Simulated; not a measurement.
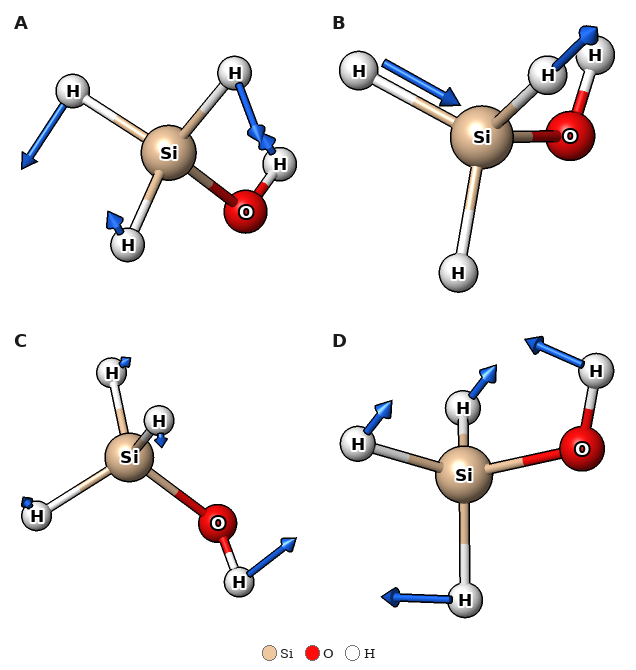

4 normal modes of one molecule or complex, as arrows. Harmonic vibrations computed with RKS PBE0-D4/def2-TZVP at a stationary point of the same level.

Question: Match the panels to the wavenumbers 197 cm⁻¹, 680 cm⁻¹, 967 cm⁻¹, 2207 cm⁻¹.

Answer: A: 967 cm⁻¹, H–Si–H bending
B: 2207 cm⁻¹, out-of-phase stretching of 2 Si–H bonds
C: 197 cm⁻¹, a torsion or out-of-plane motion in which bond lengths and bond angles hardly change
D: 680 cm⁻¹, H–Si–O bending

Cost: the PBE0-D4/def2-TZVP vibrational analysis behind this (6 atoms in its input) needed 7 s (wall time) on 4 threads of Intel Xeon 6975P-C. The host was shared, and the program was a development build.
